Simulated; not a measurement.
HF: frequency calculation

HF, SMILES F, computed with wB97X-V/def2-TZVP, RKS.

The geometry was optimised with wB97X-V/def2-TZVP. Figures and captions count atoms from 1; the log counts them from 0 in places.

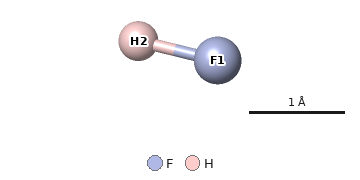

Figure 1. The input geometry (ball-and-stick view, seen at a tilt; atoms are numbered from 1 in the order of the input). Bond lengths as drawn: F–H 0.92 Å.

### The input
```yaml
crystal:
  periodic: [false, false, false]
  atoms:
    - {symbol: F, position_ang: [-0.391131, 0.145019, -0.196969]}
    - {symbol: H, position_ang: [0.391131, -0.145019, 0.196969]}
basis:
  gaussian: {orbitals: def2-TZVP}
hamiltonian: {xc: {name: wB97X-V}}
phonons: {temperatures: {t_min: 298.15, t_max: 298.15, t_step: 1}}
```

Run on 1 thread of Arm Neoverse V2, 240 GiB of memory available, shared host.

Launch command:
```bash
dft run molecule.yaml --threads 1 --pin off --max-ram 3480MiB --events-out events.jsonl --progress --plain --runs-dir runs
```

### What the program printed
```
Functional definition: wB97X-V
  name "wB97X-V"
  parameter omega = 0.3/bohr
  parameter cx = 0.167
  parameter cx1 = 0.603
  parameter cx2 = 1.194
  parameter css0 = 0.556
  parameter css1 = -0.257
  parameter cos0 = 1.219
  parameter cos1 = -1.850
  parameter b = 6.0
  parameter c = 0.01
  exchange = spin_sum(e_x_unif_sr(omega)*poly(b97_u_x, 1 - cx, cx1, cx2)) + cx*exact_x_sr(omega) + exact_x_lr(omega)
  correlation = spin_sum(e_c_pw_same_spin*poly(b97_u_same, css0, css1))
      + integral(e_c_pw_opposite_spin*poly(b97_u_opposite, cos0, cos1)) + vv10(b, c)
200 factors; their error is unknown
54 factors; integrals over basis functions are off by at most 1.5e-5 eV
mean field evaluation 1: about -2732.1764 eV, gradient 3.0e1 eV
mean field evaluation 2: about -2732.2319 eV, gradient 3.2e1 eV
mean field evaluation 4: about -2733.4286 eV, gradient 2.3e-1 eV
mean field evaluation 8: about -2733.4364 eV, gradient 1.2e-3 eV
mean field -2733.43639907 eV, -100.4519348759 hartree, gradient 2.8e-5 eV, S^2 0.000000; 0 other end points of the search recorded, 0 dependent functions left out
the calculation of the forces begins
reference -2733.43639847 eV, -100.4519348542 hartree; 5, 5 occupied and 32, 32 virtual orbitals, 200 factors
these checks for a lower state are left out or cut short: stability, starts, cluster_reference, orbital_swaps, neighbouring_geometries, increment
200 factors; their error is unknown
54 factors; integrals over basis functions are off by at most 1.5e-5 eV
mean field evaluation 16: about -2733.4364 eV, gradient 1.9e-1 eV
mean field -2733.43639907 eV, -100.4519348759 hartree, gradient 9.6e-7 eV, S^2 0.000000; 0 other end points of the search recorded, 0 dependent functions left out
the calculation of the forces begins
reference -2733.43639847 eV, -100.4519348542 hartree; 5, 5 occupied and 32, 32 virtual orbitals, 200 factors
these checks for a lower state are left out or cut short: stability, starts, cluster_reference, orbital_swaps, neighbouring_geometries, increment
200 factors; their error is unknown
54 factors; integrals over basis functions are off by at most 1.5e-5 eV
mean field -2733.43639907 eV, -100.4519348759 hartree, gradient 9.6e-7 eV, S^2 0.000000; 0 other end points of the search recorded, 0 dependent functions left out
the calculation of the forces begins
reference -2733.43639847 eV, -100.4519348542 hartree; 5, 5 occupied and 32, 32 virtual orbitals, 200 factors
these checks for a lower state are left out or cut short: stability, starts, cluster_reference, orbital_swaps, neighbouring_geometries, increment
200 factors; their error is unknown
54 factors; integrals over basis functions are off by at most 1.5e-5 eV
mean field evaluation 32: about -2733.4364 eV, gradient 1.9e-1 eV
mean field -2733.43639907 eV, -100.4519348759 hartree, gradient 9.6e-7 eV, S^2 0.000000; 0 other end points of the search recorded, 0 dependent functions left out
the calculation of the forces begins
reference -2733.43639847 eV, -100.4519348542 hartree; 5, 5 occupied and 32, 32 virtual orbitals, 200 factors
these checks for a lower state are left out or cut short: stability, starts, cluster_reference, orbital_swaps, neighbouring_geometries, increment
200 factors; their error is unknown
54 factors; integrals over basis functions are off by at most 1.5e-5 eV
mean field -2733.43639907 eV, -100.4519348759 hartree, gradient 9.6e-7 eV, S^2 0.000000; 0 other end points of the search recorded, 0 dependent functions left out
the calculation of the forces begins
reference -2733.43639847 eV, -100.4519348542 hartree; 5, 5 occupied and 32, 32 virtual orbitals, 200 factors
these checks for a lower state are left out or cut short: stability, starts, cluster_reference, orbital_swaps, neighbouring_geometries, increment
200 factors; their error is unknown
54 factors; integrals over basis functions are off by at most 1.5e-5 eV
mean field -2733.43620960 eV, -100.4519279132 hartree, gradient 9.6e-7 eV, S^2 0.000000; 0 other end points of the search recorded, 0 dependent functions left out
the calculation of the forces begins
reference -2733.43620901 eV, -100.4519278915 hartree; 5, 5 occupied and 32, 32 virtual orbitals, 200 factors
these checks for a lower state are left out or cut short: stability, starts, cluster_reference, orbital_swaps, neighbouring_geometries, increment
200 factors; their error is unknown
54 factors; integrals over basis functions are off by at most 1.5e-5 eV
mean field -2733.43621294 eV, -100.4519280360 hartree, gradient 9.5e-7 eV, S^2 0.000000; 0 other end points of the search recorded, 0 dependent functions left out
the calculation of the forces begins
reference -2733.43621235 eV, -100.4519280142 hartree; 5, 5 occupied and 32, 32 virtual orbitals, 200 factors
these checks for a lower state are left out or cut short: stability, starts, cluster_reference, orbital_swaps, neighbouring_geometries, increment
200 factors; their error is unknown
54 factors; integrals over basis functions are off by at most 1.5e-5 eV
mean field evaluation 64: about -2733.4364 eV, gradient 1.9e-1 eV
mean field -2733.43639907 eV, -100.4519348759 hartree, gradient 9.6e-7 eV, S^2 0.000000; 0 other end points of the search recorded, 0 dependent functions left out
the calculation of the forces begins
reference -2733.43639847 eV, -100.4519348542 hartree; 5, 5 occupied and 32, 32 virtual orbitals, 200 factors
these checks for a lower state are left out or cut short: stability, starts, cluster_reference, orbital_swaps, neighbouring_geometries, increment
200 factors; their error is unknown
54 factors; integrals over basis functions are off by at most 1.5e-5 eV
mean field -2733.43639907 eV, -100.4519348759 hartree, gradient 9.6e-7 eV, S^2 0.000000; 0 other end points of the search recorded, 0 dependent functions left out
the calculation of the forces begins
reference -2733.43639847 eV, -100.4519348542 hartree; 5, 5 occupied and 32, 32 virtual orbitals, 200 factors
these checks for a lower state are left out or cut short: stability, starts, cluster_reference, orbital_swaps, neighbouring_geometries, increment
200 factors; their error is unknown
54 factors; integrals over basis functions are off by at most 1.5e-5 eV
mean field -2733.43639907 eV, -100.4519348759 hartree, gradient 9.6e-7 eV, S^2 0.000000; 0 other end points of the search recorded, 0 dependent functions left out
the calculation of the forces begins
reference -2733.43639847 eV, -100.4519348542 hartree; 5, 5 occupied and 32, 32 virtual orbitals, 200 factors
these checks for a lower state are left out or cut short: stability, starts, cluster_reference, orbital_swaps, neighbouring_geometries, increment
200 factors; their error is unknown
54 factors; integrals over basis functions are off by at most 1.5e-5 eV
mean field -2733.43639907 eV, -100.4519348759 hartree, gradient 9.6e-7 eV, S^2 0.000000; 0 other end points of the search recorded, 0 dependent functions left out
the calculation of the forces begins
reference -2733.43639847 eV, -100.4519348542 hartree; 5, 5 occupied and 32, 32 virtual orbitals, 200 factors
these checks for a lower state are left out or cut short: stability, starts, cluster_reference, orbital_swaps, neighbouring_geometries, increment
200 factors; their error is unknown
54 factors; integrals over basis functions are off by at most 1.5e-5 eV
mean field evaluation 96: about -2733.4362 eV, gradient 1.9e-1 eV
mean field -2733.43621294 eV, -100.4519280360 hartree, gradient 9.5e-7 eV, S^2 0.000000; 0 other end points of the search recorded, 0 dependent functions left out
the calculation of the forces begins
reference -2733.43621235 eV, -100.4519280142 hartree; 5, 5 occupied and 32, 32 virtual orbitals, 200 factors
these checks for a lower state are left out or cut short: stability, starts, cluster_reference, orbital_swaps, neighbouring_geometries, increment
200 factors; their error is unknown
54 factors; integrals over basis functions are off by at most 1.5e-5 eV
mean field -2733.43620960 eV, -100.4519279132 hartree, gradient 9.6e-7 eV, S^2 0.000000; 0 other end points of the search recorded, 0 dependent functions left out
the calculation of the forces begins
reference -2733.43620901 eV, -100.4519278915 hartree; 5, 5 occupied and 32, 32 virtual orbitals, 200 factors
Total energy: -2733.43639847 eV, -100.4519348542 hartree
Atom 0 at    -0.391131     0.145019    -0.196969 Å, force    -0.000181     0.000067    -0.000091 eV/Å
Atom 1 at     0.391131    -0.145019     0.196969 Å, force     0.000181    -0.000067     0.000091 eV/Å
Dipole moment:     0.340291    -0.126169     0.171366 e Å
Vibrations: 4131.88 cm⁻¹, zero-point energy 0.256144 eV
```

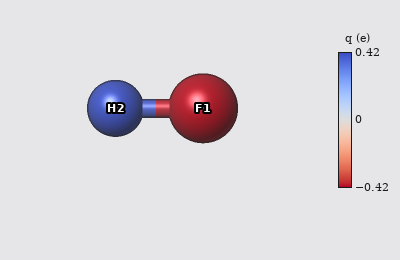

Figure 2. Mulliken charges, as the colour of each atom (ball-and-stick view, seen on its broad side; atoms are numbered from 1 in the order of the input). By element: F −0.40 and H +0.40 e.

### Summary

| quantity | value |
| --- | --- |
| outcome | converged |
| total energy | −100.451935 hartree |
| basis functions | 37 |
| largest force | 0.000 eV/Å |
| zero-point energy | 0.009413 hartree |
| dipole moment | 1.93 D |
| wavenumbers, lowest and highest | 4132 cm⁻¹ |
| wall time | 6 s |
| peak memory | 0.099 GiB |
